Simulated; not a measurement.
## In2Se2 bilayer, AA': gap against applied field, fitted and tested on a withheld row

System: In2Se2 bilayer, AA', 4 Se and 4 In in the cell. Cell as run: a = 4.029, b = 4.029, c = 31.780 Å, angles 90.0, 90.0, 120.0°, 8 atoms. From the study “In2Se2 bilayer (AA') in a perpendicular field”.

Method: plane-wave DFT, PBE-D3(BJ), built-in PAW; response to a field along the normal, atoms held. The program's warnings: xc potential rough in thin density. Semilocal functionals give gaps that are too small, and excitons are not included. Spin-orbit coupling is left out, which matters for the bands of elements this heavy.

The smaller of the gaps on the path and on the k-mesh, counted as 0 under 0.03 eV.

Results; the value marked ? is withheld:

```tsv
applied field (V/Å)	gap (eV)
-0.4	0.9771
-0.3	1.0182
-0.2	1.0501
-0.1	1.0704
-0.05	1.0756
0	?
0.05	1.0756
0.1	1.0704
0.2	1.0501
0.3	1.0182
0.4	0.9771
```

Q: Fit the rows given and predict the gap at applied field = 0 V/Å.

**Law.** A field shifts band edges to first order where they sit on different layers and to second order through mixing, so the gap is fitted as a parabola in the field. In symbols, E_g = c0 + c1 F + c2 F², with gap in eV.

**Fit.** Least squares on 10 rows gives c0 = 1.07616, c1 = 0 and c2 = -0.626057.

```tsv
applied field (V/Å)	computed	fit	computed − fit
-0.4	0.9771	0.97599	0.00111
-0.3	1.0182	1.01981	-0.00161
-0.2	1.0501	1.05112	-0.00102
-0.1	1.0704	1.06990	0.00050
-0.05	1.0756	1.07459	0.00101
0.05	1.0756	1.07459	0.00101
0.1	1.0704	1.06990	0.00050
0.2	1.0501	1.05112	-0.00102
0.3	1.0182	1.01981	-0.00161
0.4	0.9771	0.97599	0.00111
```

The linear term is 0 eV per V/Å and the quadratic one -0.626 eV per (V/Å)².

**Prediction.** At applied field = 0 V/Å the law predicts 1.07616 eV. The computed value is 1.0774 eV, 0.00124 above the prediction (0.1 % of it). The row lies between fitted rows, so this is an interpolation. The miss is about equal to the rms residual of the fit, 0.00111.

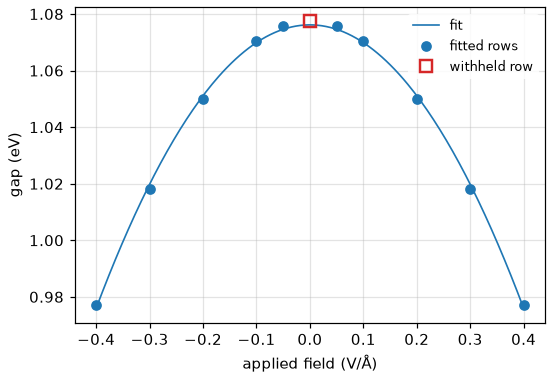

The rows, the fitted law and the withheld row.

Wall times in the study that this comes from, which may hold more runs than are used here (PBE-D3(BJ), InSe, 8 atoms, k-mesh 12×12×1, cutoff 420 eV), all on 4 threads of Intel Xeon Platinum 8488C (Sapphire Rapids), shared host:

| run | runs | wall time |
| --- | --- | --- |
| SCF, bands and DOS | 1 | 25 s |
| SCF and bands | 10 | 25 to 27 s each |

[Logs are printed without paths, hosts, clocks, repeated set-up lines and the standing remarks that a program may print on its own settings, such as how far it seeks lower states.]

[Hosts, paths, dates, database ids (printed as entryN), source tags and the programs' standing remarks are cut or masked in the printed files.]

[Maps of the electrostatic potential energy from the program leave out the sawtooth potential of an applied field or a dipole correction, so their vacuum need not be flat; planar profiles and work functions include it.]
